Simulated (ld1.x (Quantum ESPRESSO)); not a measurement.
# Cadmium: generating and testing an RRKJ potential

Task: generate the file, and judge it by its errors in other configurations, its logarithmic derivatives, its ghosts and its cutoff.

The numbers are computed with ld1.x (Quantum ESPRESSO) 7.5 (PBE, scalar-relativistic, spin-unpolarised reference atom).

**1. Starting point**

The settings as typed:

- element: cadmium (Cd, Z = 48)
- type: norm-conserving RRKJ (Kleinman–Bylander form)
- frozen core: [Kr]
- valence charge: 12
- reference configuration: 4d10 5s1.5 5p0.5
- partial waves: 5s (bound): rc 2.00 bohr; 5p (bound): rc 3.05 bohr; 4d (bound): rc 1.05 bohr
- local potential: the d channel
- core correction: not asked for

An earlier all-electron run gives the scale for the radii.

All-electron outer shells of the reference configuration (PBE, scalar-relativistic, ld1.x):

```json
{"shell": "4s", "level (eV)": "-106.96", "outermost node (bohr)": "0.43", "outermost maximum (bohr)": "0.79"}
{"shell": "4p", "level (eV)": "-68.02", "outermost node (bohr)": "0.43", "outermost maximum (bohr)": "0.84"}
{"shell": "4d", "level (eV)": "-12.76", "outermost node (bohr)": "0.42", "outermost maximum (bohr)": "0.98"}
{"shell": "5s", "level (eV)": "-6.34", "outermost node (bohr)": "1.06", "outermost maximum (bohr)": "2.32"}
{"shell": "5p", "level (eV)": "-1.67", "outermost node (bohr)": "1.19", "outermost maximum (bohr)": "3.25"}
```

**2. The generation run**

Contents of Cd.in:

```
 &input
   title='Cd', zed=48., rel=1, dft='PBE', iswitch=3,
   config='[Kr] 4d10 5s1.5 5p0.5',
   nld=3, rlderiv=3.30, eminld=-3.0, emaxld=5.0, deld=0.02
 /
 &inputp
   pseudotype=2, tm=.false., rho0=0.01, lloc=2,
   nlcc=.false.,
   file_pseudopw='Cd.UPF', file_wfcaegen='ae.wfc', file_wfcncgen='nc.wfc', file_beta='beta', file_chi='chi'
 /
3
5S  1  0   1.50   0.00  2.00  2.00  0.0
5P  2  1   0.50   0.00  3.05  3.05  0.0
4D  3  2  10.00   0.00  1.05  1.05  0.0
 &test
   configts(1)='4d10 5s1.5 5p0.5'
 /
```

On the command line:

```sh
$ ld1.x < Cd.in > Cd.out
```

The output, Cd.out (without the banner and most projector matrices):

```text
     Program LD1 v.7.5
     --------------------------- All-electron run ----------------------------

     Cd
     scalar relativistic calculation

     atomic number is 48.00
     dft =PBE   lsd =0 sic =0 latt =0  beta=0.20 tr2=1.0E-14
     Exchange-correlation= PBE
                           (   1   4   3   4   0   0   0)
     mesh =1239 r(mesh) =  99.86297 a.u. xmin = -7.00 dx = 0.01250
     1 Ry =  13.60569312 eV, c = 137.03599908

     n l     nl                  e(Ry)          e(Ha)          e(eV)
     1 0     1S 1( 2.00)     -1949.6847      -974.8424    -26526.8120
     2 0     2S 1( 2.00)      -289.5160      -144.7580     -3939.0661
     2 1     2P 1( 6.00)      -259.7825      -129.8913     -3534.5210
     3 0     3S 1( 2.00)       -54.0211       -27.0105      -734.9940
     3 1     3P 1( 6.00)       -44.2679       -22.1339      -602.2948
     4 0     4S 1( 2.00)        -7.8616        -3.9308      -106.9631
     4 1     4P 1( 6.00)        -4.9991        -2.4996       -68.0168
     3 2     3D 1(10.00)       -29.0069       -14.5035      -394.6596
     4 2     4D 1(10.00)        -0.9375        -0.4687       -12.7549
     5 0     5S 1( 1.50)        -0.4661        -0.2331        -6.3417
     5 1     5P 1( 0.50)        -0.1228        -0.0614        -1.6714

     final scf error:  8.7E-15 reached in  26 iterations

     Etot =  -11189.145746 Ry,   -5594.572873 Ha, -152236.083327 eV

     Ekin =   11643.306987 Ry,    5821.653493 Ha,  158415.261801 eV
     Encl =  -27050.374906 Ry,  -13525.187453 Ha, -368039.099835 eV
     Eh   =    4526.450258 Ry,    2263.225129 Ha,   61585.493147 eV
     Exc  =    -308.528085 Ry,    -154.264042 Ha,   -4197.738440 eV

     normalization and overlap integrals

     s(1S/1S) =  1.000000  <r> =   0.0304  <r2> =    0.0012  r(max) =   0.0196
     s(2S/2S) =  1.000000  <r> =   0.1317  <r2> =    0.0204  r(max) =   0.1112
     s(2P/2P) =  1.000000  <r> =   0.1149  <r2> =    0.0161  r(max) =   0.0888
     s(3S/3S) =  1.000000  <r> =   0.3583  <r2> =    0.1468  r(max) =   0.3259
     s(3P/3P) =  1.000000  <r> =   0.3571  <r2> =    0.1480  r(max) =   0.3178
     s(4S/4S) =  1.000000  <r> =   0.8792  <r2> =    0.8758  r(max) =   0.7916
     s(4P/4P) =  1.000000  <r> =   0.9602  <r2> =    1.0566  r(max) =   0.8427
     s(3D/3D) =  1.000000  <r> =   0.3347  <r2> =    0.1333  r(max) =   0.2668
     s(4D/4D) =  1.000000  <r> =   1.2844  <r2> =    2.0118  r(max) =   0.9790
     s(5S/5S) =  1.000000  <r> =   2.8513  <r2> =    9.4139  r(max) =   2.3194
     s(5P/5P) =  1.000000  <r> =   4.3928  <r2> =   23.2750  r(max) =   3.2505

     ------------------------ End of All-electron run ------------------------

     --------------------- Generating NC pseudopotential ---------------------

      Generating local pot.: lloc=2, matching radius rcloc =   1.0500

      Wfc   5S  rcut= 2.021  Estimated cut-off energy=       10.33 Ry
      Using 4 Bessel functions for this wfc, rho(0) = 0.010
      This function has    0 nodes for 0 < r <    2.021

      Wfc   5P  rcut= 3.016  Estimated cut-off energy=       19.01 Ry
      This function has    0 nodes for 0 < r <    3.016

     ------------------- End of pseudopotential generation -------------------

     [... the all-electron block is printed once more ...]


     Computing logarithmic derivative in   3.31205
     Computing logarithmic derivative in   3.31205
     Computing the partial wave expansion
     R is outside the sphere for l=    0 j= 0.00
     R is outside the sphere for l=    1 j= 0.00
       no projector for channel:   2

     ---------------------- Testing the pseudopotential ----------------------

     Cd
     scalar relativistic calculation

     atomic number is 48.00   valence charge is 12.00
     dft =PBE   lsd =0 sic =0 latt =0  beta=0.20 tr2=1.0E-14
     mesh =1239 r(mesh) =  99.86297 xmin = -7.00 dx = 0.01250

     n l     nl             e AE (Ry)        e PS (Ry)    De AE-PS (Ry)
     3 2     4D   1(10.00)       -0.93746       -0.93743       -0.00003
     1 0     5S   1( 1.50)       -0.46611       -0.46611        0.00000
     2 1     5P   1( 0.50)       -0.12284       -0.12285        0.00000

     eps = 5.4E-16  iter = 18

     Etot =  -11189.145746 Ry,   -5594.572873 Ha, -152236.083327 eV
     Etotps =   -92.442385 Ry,     -46.221192 Ha,   -1257.742719 eV

     Ekin =      78.563388 Ry,      39.281694 Ha,    1068.909341 eV
     Encl =    -245.061094 Ry,    -122.530547 Ha,   -3334.226042 eV
     Ehrt =      86.199901 Ry,      43.099951 Ha,    1172.809400 eV
     Ecxc =     -13.054130 Ry,      -6.527065 Ha,    -177.610490 eV
     Epseu=       0.909551 Ry,       0.454775 Ha,      12.375071 eV

     ---------------------- End of pseudopotential test ----------------------
```

Wall time 2.4 s (1 thread of Neoverse-N1, shared host). (Generation and the later configuration tests together.)

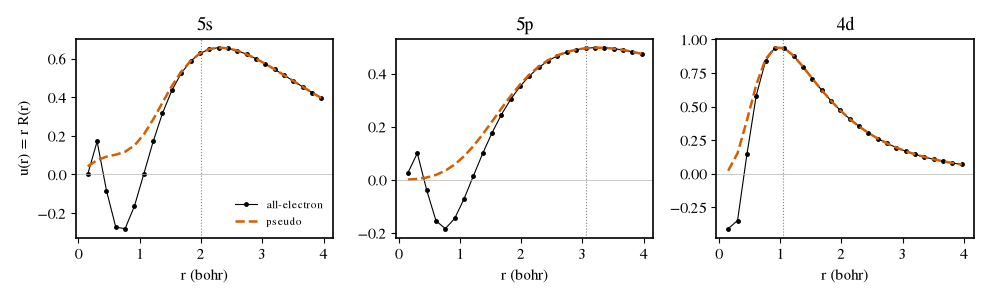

Bound waves of the atom and their pseudo partners (5s, 5p, 4d), with the matching radii dotted. The curves join 26 sampled radii, too few to resolve the innermost nodes.

**3. Transferability test**

Contents of Cd.test.in:

```
 &input
   title='Cd', zed=48., rel=1, dft='PBE', iswitch=2,
   config='[Kr] 4d10 5s1.5 5p0.5'
 /
 &test
   file_pseudo='Cd.UPF', nconf=8,
   configts(1)='4d10 5s1.5 5p0.5',
   configts(2)='4d10 5s2 5p0',
   configts(3)='4d10 5s1 5p0',
   configts(4)='4d10 5s0 5p0',
   configts(5)='4d9 5s2 5p1',
   configts(6)='4d9 5s0 5p0',
   configts(7)='4d10 5s1.5 5p0',
   configts(8)='4d10 5s0 5p1'
 /
```

On the command line:

```sh
$ ld1.x < Cd.test.in > Cd.test.out
```

Cd.test.out, the pseudopotential blocks, each with the warnings that came before it:

```text
     ---------------------- Testing the pseudopotential ----------------------

     Cd
     scalar relativistic calculation

     atomic number is 48.00   valence charge is 12.00
     dft =PBE   lsd =0 sic =0 latt =0  beta=0.20 tr2=1.0E-14
     mesh =1239 r(mesh) =  99.86297 xmin = -7.00 dx = 0.01250

     n l     nl             e AE (Ry)        e PS (Ry)    De AE-PS (Ry)
     3 2     4D   1(10.00)       -0.93746       -0.93743       -0.00003
     1 0     5S   1( 1.50)       -0.46611       -0.46611        0.00000
     2 1     5P   1( 0.50)       -0.12284       -0.12285        0.00000

     eps = 5.9E-15  iter = 24

     Etot =  -11189.145746 Ry,   -5594.572873 Ha, -152236.083327 eV
     Etotps =   -92.442385 Ry,     -46.221192 Ha,   -1257.742719 eV

     Ekin =      78.563387 Ry,      39.281694 Ha,    1068.909341 eV
     Encl =    -245.061094 Ry,    -122.530547 Ha,   -3334.226041 eV
     Ehrt =      86.199901 Ry,      43.099950 Ha,    1172.809400 eV
     Ecxc =     -13.054130 Ry,      -6.527065 Ha,    -177.610490 eV
     Epseu=       0.909551 Ry,       0.454775 Ha,      12.375071 eV

     ---------------------- End of pseudopotential test ----------------------

     ---------------------- Testing the pseudopotential ----------------------

     Cd
     [...]
     n l     nl             e AE (Ry)        e PS (Ry)    De AE-PS (Ry)
     3 2     4D   1(10.00)       -0.86235       -0.86257        0.00022
     1 0     5S   1( 2.00)       -0.41595       -0.41606        0.00011
     2 1     5P   1( 0.00)       -0.08698       -0.08705        0.00007

     eps = 8.3E-15  iter = 29

     Etot =  -11189.313619 Ry,   -5594.656809 Ha, -152238.367353 eV
     Etotps =   -92.610294 Ry,     -46.305147 Ha,   -1260.027244 eV
     dEtot_ae =      -0.167873 Ry
     dEtot_ps =      -0.167909 Ry,   Delta E=       0.000037 Ry

     [...]
     ---------------------- End of pseudopotential test ----------------------

     Warning: n=2, l=1 expected 0 nodes, found 1
     ---------------------- Testing the pseudopotential ----------------------

     Cd
     [...]
     n l     nl             e AE (Ry)        e PS (Ry)    De AE-PS (Ry)
     3 2     4D   1(10.00)       -1.50745       -1.50407       -0.00338
     1 0     5S   1( 1.00)       -0.95974       -0.95888       -0.00085
     2 1     5P   1( 0.00)       -0.54202       -0.57392        0.03190  !

     eps = 8.5E-15  iter = 29

     Etot =  -11188.632128 Ry,   -5594.316064 Ha, -152229.095197 eV
     Etotps =   -91.928923 Ry,     -45.964462 Ha,   -1250.756719 eV
     dEtot_ae =       0.513618 Ry
     dEtot_ps =       0.513462 Ry,   Delta E=       0.000157 Ry

     [...]
     ---------------------- End of pseudopotential test ----------------------

     ---------------------- Testing the pseudopotential ----------------------

     Cd
     [...]
     n l     nl             e AE (Ry)        e PS (Ry)    De AE-PS (Ry)
     3 2     4D   1(10.00)       -2.23756       -2.22840       -0.00916  !
     1 0     5S   1( 0.00)       -1.56658       -1.56261       -0.00397
     2 1     5P   1( 0.00)       -1.07267       -1.07267        0.00000

     eps = 4.1E-15  iter =  9

     Etot =  -11187.373385 Ry,   -5593.686692 Ha, -152211.969123 eV
     Etotps =   -90.672176 Ry,     -45.336088 Ha,   -1233.657801 eV
     dEtot_ae =       1.772361 Ry
     dEtot_ps =       1.770209 Ry,   Delta E=       0.002152 Ry

     [...]
     ---------------------- End of pseudopotential test ----------------------

     BEWARE! Errors in PS-KS equations
     ---------------------- Testing the pseudopotential ----------------------

     Cd
     [...]
     n l     nl             e AE (Ry)        e PS (Ry)    De AE-PS (Ry)
     3 2     4D   1( 9.00)       -1.26867       -1.81443        0.54575  !
     1 0     5S   1( 2.00)       -0.58792       -1.06865        0.48072  !
     2 1     5P   1( 1.00)       -0.18563       -0.18563        0.00000

     eps = 8.1E-15  iter = 36

     Etot =  -11188.384156 Ry,   -5594.192078 Ha, -152225.721371 eV
     Etotps =   -91.470694 Ry,     -45.735347 Ha,   -1244.522197 eV
     dEtot_ae =       0.761590 Ry
     dEtot_ps =       0.971690 Ry,   Delta E=      -0.210101 Ry

     [...]
     ---------------------- End of pseudopotential test ----------------------

     ---------------------- Testing the pseudopotential ----------------------

     Cd
     [...]
     n l     nl             e AE (Ry)        e PS (Ry)    De AE-PS (Ry)
     3 2     4D   1( 9.00)       -3.36791       -3.36600       -0.00191
     1 0     5S   1( 0.00)       -2.37125       -2.36102       -0.01023  !
     2 1     5P   1( 0.00)       -1.77919       -1.77919        0.00000

     eps = 7.1E-16  iter =  7

     Etot =  -11184.579779 Ry,   -5592.289889 Ha, -152173.960183 eV
     Etotps =   -87.884393 Ry,     -43.942196 Ha,   -1195.728077 eV
     dEtot_ae =       4.565967 Ry
     dEtot_ps =       4.557992 Ry,   Delta E=       0.007975 Ry

     [...]
     ---------------------- End of pseudopotential test ----------------------

     ---------------------- Testing the pseudopotential ----------------------

     Cd
     [...]
     n l     nl             e AE (Ry)        e PS (Ry)    De AE-PS (Ry)
     3 2     4D   1(10.00)       -1.17254       -1.17122       -0.00132
     1 0     5S   1( 1.50)       -0.67852       -0.67834       -0.00018
     2 1     5P   1( 0.00)       -0.30181       -0.30172       -0.00009

     eps = 3.9E-15  iter = 21

     Etot =  -11189.040914 Ry,   -5594.520457 Ha, -152234.657016 eV
     Etotps =   -92.337542 Ry,     -46.168771 Ha,   -1256.316266 eV
     dEtot_ae =       0.104832 Ry
     dEtot_ps =       0.104842 Ry,   Delta E=      -0.000010 Ry

     [...]
     ---------------------- End of pseudopotential test ----------------------

     BEWARE! Errors in PS-KS equations
     Warning: n=1, l=0 expected 0 nodes, found 1
     Warning: n=3, l=2 expected 0 nodes, found 1
     ---------------------- Testing the pseudopotential ----------------------

     Cd
     [...]
     n l     nl             e AE (Ry)        e PS (Ry)    De AE-PS (Ry)
     3 2     4D   1(10.00)       -1.62258       -2.22840        0.60582  !
     1 0     5S   1( 0.00)       -1.03381       -1.34395        0.31014  !
     2 1     5P   1( 1.00)       -0.60173       -0.72701        0.12528  !

     eps = 6.5E-15  iter = 71

     Etot =  -11188.207411 Ry,   -5594.103706 Ha, -152223.316637 eV
     Etotps =   -91.399189 Ry,     -45.699595 Ha,   -1243.549319 eV
     dEtot_ae =       0.938334 Ry
     dEtot_ps =       1.043196 Ry,   Delta E=      -0.104861 Ry

     [...]
     ---------------------- End of pseudopotential test ----------------------
```

2 tests gave no usable energy difference (4d9 5s2 5p1; 4d10 5s0 5p1).

Excitation and ionisation energies from 4d10 5s1.5 5p0.5, with the error of the potential. A star marks tests that logged a warning.

| valence configuration | charge | ΔE all-electron (eV) | error AE − PS (meV) |
| --- | --- | --- | --- |
| 4d10 5s2 5p0 | 0 | -2.284 | +0.5 |
| 4d10 5s1 5p0 * | +1 | 6.988 | +2.1 |
| 4d10 5s0 5p0 | +2 | 24.114 | +29 |
| 4d9 5s0 5p0 | +3 | 62.123 | +109 |
| 4d10 5s1.5 5p0 | +0.5 | 1.426 | -0.1 |

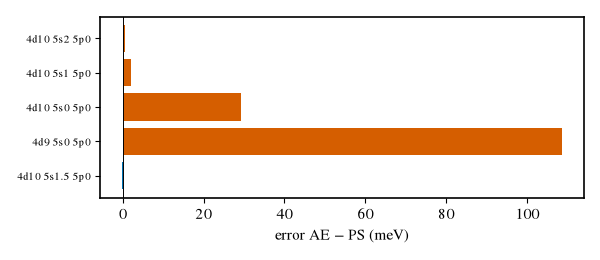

Error of the potential in each test configuration.

**4. Does it scatter like the atom?**

Taken from the files of the generation run. The phase is arctan(r·u′/u) with u = r·R, unwrapped, with energies in Ry. A pole is an energy at which the radial function vanishes at the test radius. The pseudo phase is shifted by a multiple of π to meet the all-electron one at the reference energy. Levels narrower than the energy grid can be missing from the poles. The last column is the largest difference on the grid between −1 and +1 Ry.

```tsv
channel	radius (bohr)	reference (Ry)	poles AE	poles PS	window around the reference with phases within 0.05 rad (Ry)	largest difference near zero (rad)
s	3.31	-0.47	0.18	0.18, 3.84	below 1.5	0.009
p	3.31	-0.12	1.03	1.02	below 2.4	0.003
d	3.31	-0.94	-0.90, 2.62	-0.90, 2.62	below 4.9	0.002
```

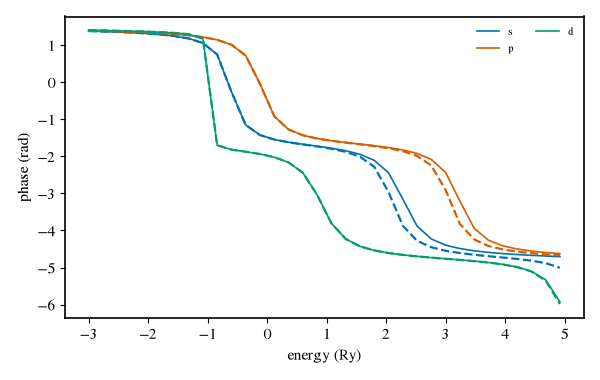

Phases by channel: all-electron solid, pseudo dashed.

**5. Plane-wave convergence, by spherical Bessel functions**

A separate test, outside the generator: the pseudo-atom's Hamiltonian at the reference potential is diagonalised in spherical Bessel functions j_l(qr) that vanish at 20 bohr, with q² up to the cutoff.

All-electron valence levels (Ry): 5s -0.4661, 5p -0.1228, 4d -0.9375. The lowest levels of each channel (Ry) by cutoff; the last column sums, over occupied levels, occupation times the distance from the level at 400 Ry. A positive value is a state of the box, at any cutoff.

```tsv
cutoff (Ry)	s #1	s #2	p #1	p #2	d #1	f #1	Σ f·Δε (mRy)
8	-1.3201	-0.3869	-0.1221	0.0270	0.0310	0.0936	9803.3
12	-4.5701	-0.4368	-0.1228	0.0270	-0.0021	0.0936	9397.3
21	-9.0394	-0.4600	-1.6317	-0.1228	-0.3293	0.0936	6090.3
30	-10.5410	-0.4649	-3.3794	-0.1229	-0.5980	0.0936	3396.0
40	-11.2209	-0.4661	-4.0987	-0.1229	-0.8087	0.0936	1287.2
55	-11.4025	-0.4661	-4.4937	-0.1229	-0.9082	0.0936	292.5
70	-11.4229	-0.4661	-4.5770	-0.1229	-0.9312	0.0936	62.0
90	-11.4244	-0.4661	-4.5940	-0.1229	-0.9367	0.0936	7.5
120	-11.4247	-0.4661	-4.5951	-0.1229	-0.9374	0.0936	0.6
160	-11.4253	-0.4661	-4.5953	-0.1229	-0.9374	0.0936	0.4
400	-11.4254	-0.4661	-4.5955	-0.1229	-0.9374	0.0936	0.0
```

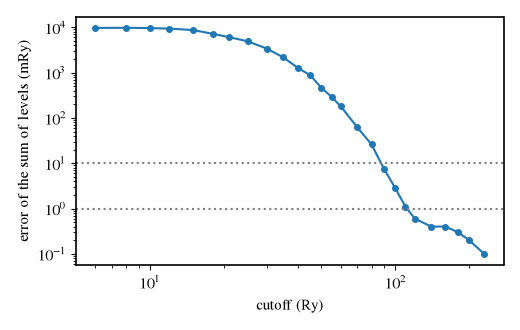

Occupation-weighted error of the valence levels against the cutoff; the dotted lines mark 10 and 1 mRy.

The sum stays within 10 mRy from 90 Ry and within 1 mRy from 120 Ry. The sum leaves out empty levels, which can need more. Ghost test: ghost states, bound below the all-electron valence or empty levels of the same l: s at -155.5 eV, p at -62.5 eV.

**6. What came out**

| quantity | value |
| --- | --- |
| cutoffs for 10 and 1 mRy, occupied levels | 90 Ry and 120 Ry |
| bound ghosts | s at -155.45 eV, p at -62.52 eV |
| largest test error (AE − PS) | +109 meV, for 4d9 5s0 5p0 (2 tests unsolved) |
| largest phase difference near zero energy, channels read | 0.009 rad |

**Reading.** It has a bound ghost (s, p), a state that the atom doesn't have, and that rules the file out. The worst unpolarised test, 4d9 5s0 5p0, is off by 109 meV on 62.1 eV; by total energies transferability rates as fair for so large an energy. That test lies far up in energy; among those under 40 eV, nearer to bonding, the largest error is 29 meV. Of the tests 2 gave no usable energy difference, which is a warning in itself. The potential is hard: the looser tolerance needs 90 Ry. The slowest level is 4d: taken alone it needs 90 Ry to come within 1 mRy, against 35 Ry for 5s. Near zero energy the phases of the channels with partial waves agree within 0.009 rad. All of this concerns the isolated atom, not yet a solid.
